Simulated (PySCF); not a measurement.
# C$_{3}$H$_{6}$O$_{3}$ (charge +1): single-point calculation

C$_{3}$H$_{6}$O$_{3}$, charge +1, multiplicity 2, computed with RPA (PBE)/def2-SVP, UKS (PySCF 2.14.0).

The geometry is that of the parent species in another charge or spin state. The geometry comes from this level: PBE0-D4/def2-TZVP.

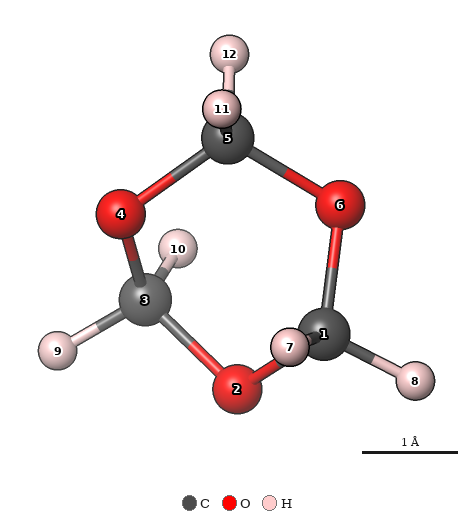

Figure 1. The structure (ball-and-stick view, seen at a tilt; atoms are numbered from 1 in the order of the input). Bond lengths as drawn: C–H 1.09 to 1.10 Å and C–O 1.40 to 1.41 Å.

**The input (run.py)**
```python
from pyscf import gto, dft
from pyscf.gw.urpa import URPA

mol = gto.Mole()
mol.atom = [
    ('C', (-0.908600, -0.603100, 0.776800)),
    ('O', (0.282700, -0.252400, 1.436900)),
    ('C', (1.174400, 0.367100, 0.543000)),
    ('O', (1.015900, -0.147200, -0.747600)),
    ('C', (-0.237900, 0.214400, -1.266900)),
    ('O', (-1.194600, 0.309800, -0.243100)),
    ('H', (-0.823100, -1.619600, 0.365200)),
    ('H', (-1.720800, -0.556600, 1.501700)),
    ('H', (2.189000, 0.139800, 0.869000)),
    ('H', (1.009000, 1.454600, 0.542700)),
    ('H', (-0.501500, -0.561900, -1.995500)),
    ('H', (-0.207400, 1.199600, -1.748200)),
]
mol.charge = 1
mol.max_memory = 1860
mol.spin = 1
mol.verbose = 3
mol.basis = 'def2-svp'
mol.build()

mf = dft.UKS(mol, xc='pbe')
mf.conv_tol = 1e-10
mf.grids.level = 5
mf.kernel()
if not mf.converged:
    mf = mf.newton().run(mf.mo_coeff, mf.mo_occ)

rpa = URPA(mf, frozen=6)
rpa.kernel()
e_exx = mf.to_hf().energy_tot(mf.make_rdm1())
e_final = e_exx + rpa.e_corr
print(f'total energy: {e_final:.8f} hartree')
```

Run on 1 thread of Arm Neoverse V1, 112 GiB of memory available, shared host.

Command:
```bash
OMP_NUM_THREADS=1 python run.py
```

**Output**
```
[file] SyntaxWarning: invalid escape sequence '\W'
  S = {(paw_set(r)[0], bool(re.search(r"spin_orbit\W+true|paw_fr", str((r.get("files") or {}).get("input") or "")) or re.search("(?i)spin.orbit\W+(value\W+)?(true|yes)|value\W+spin-orbit", json.dumps(r.get("inputs"), default=str)))) for r in records}

WARN: HOMO -0.314053080125076 >= LUMO -0.314053080125075

converged SCF energy = -342.577873373927  <S^2> = 0.75138574  2S+1 = 2.0013853
E(URPA) = -342.455658944351  E_corr = -1.50965725965864  E_hf = -340.946001684692
total energy: -342.44861726 hartree
```

**Summary**

```json
{"quantity": "outcome", "value": "converged"}
{"quantity": "total energy", "value": "−342.448617 hartree"}
{"quantity": "SCF energy", "value": "−342.577873 hartree"}
{"quantity": "correlation energy", "value": "−1.509657 hartree"}
{"quantity": "basis functions", "value": "114"}
{"quantity": "⟨S²⟩", "value": "0.751"}
{"quantity": "wall time", "value": "98 s"}
{"quantity": "peak memory", "value": "0.65 GiB"}
```

**Remarks**

Further notes kept with the run: dipole of an ion depends on the origin.
